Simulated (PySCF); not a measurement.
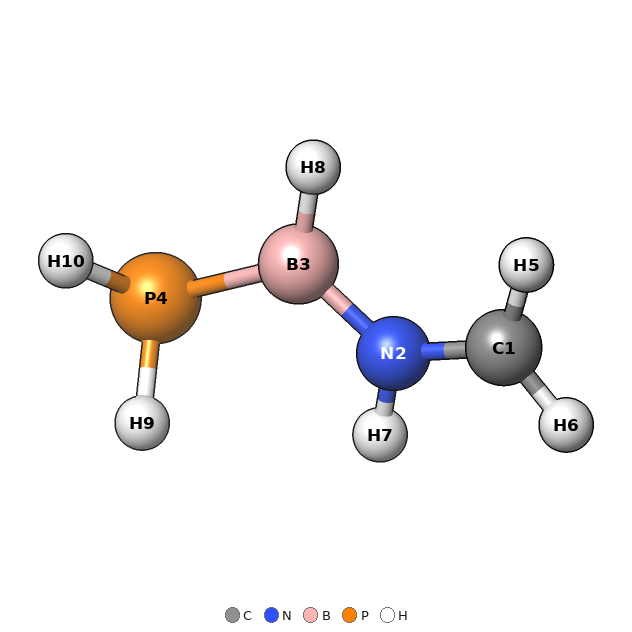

State: neutral, doublet. The geometry was computed by an optimisation with GFN2-xTB. No frequency run is at hand to confirm it as a minimum. Method: UKS B3LYP, pcH-1 on B C H N P, non-relativistic (PySCF 2.14.0).

Give the isotropic hyperfine couplings (Fermi-contact term alone) of C1, N2, B3, P4, H5, H6, H7, H8, H9, H10.

```tsv
atom	isotope	a_iso (MHz)
C1	13C	72.3
N2	14N	−6.5
B3	11B	12.6
P4	31P	65.2
H5	1H	−55.9
H6	1H	−57.3
H7	1H	−2.3
H8	1H	−13.3
H9	1H	12.1
H10	1H	21.9
```

The geometry is semi-empirical. Around B, P such bond lengths and angles can be off by a tenth of an ångström or more and by several degrees, and values that hang on the shape move with them.

Run time: the PySCF run behind this (10 atoms in its input) took 16 s of wall time on one thread of Intel Xeon Platinum 8581C, with a peak memory of 0.58 GiB. The host was shared, so the time is rough.
